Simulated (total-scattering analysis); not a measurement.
# From S(Q) to G(r): range and window, shown on liquid MgCl₂

The sample is liquid MgCl₂ at 1050 K, 123 atoms in a periodic box. The method: ab initio molecular dynamics, DFT, PBE, plane waves, PAW, Langevin thermostat, no spin, fixed volume, run in the unnamed code. The density is 1.67 g/cm³, the mean pressure 0.6 GPa. All curves are averages over 3.9 ps. Such a short run of a small cell gives bond lengths well, but not slow rearrangements or the number of rare bonds. How it was made: a classical melt of SiO2 with the elements renamed and the cell rescaled, then run at 1560 K with the same functional and set to 1050 K at once.

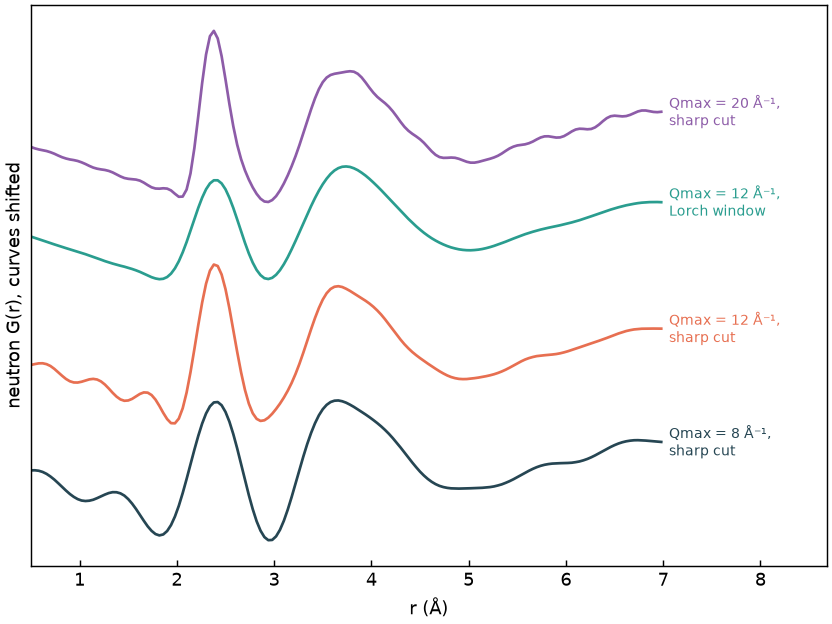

G(r) is the sine transform of Q(S(Q) − 1), and S(Q) is only known up to some Qmax. With a sharp cut and a larger Qmax narrow peaks get sharper: the one at 2.38 Å rises from 0.7 Å⁻² at 8 Å⁻¹ to 1.3 Å⁻² at 20 Å⁻¹. A sharp cut also leaves ripples where there are no pairs, well below the first peak at 2.38 Å. A Lorch window, which fades S(Q) − 1 out towards Qmax, takes most of them away and widens the peaks in return.

Values given without a source come from calculations.

Cost of the run (unnamed code, dynamics of 2049 steps, PBE, MgCl2, 123 atoms, k-mesh 1×1×1, cutoff 420 eV): 22 min of wall time on 1 × NVIDIA GB200 (shared by up to 2 runs) with 16 threads of Arm Neoverse V2, shared host.
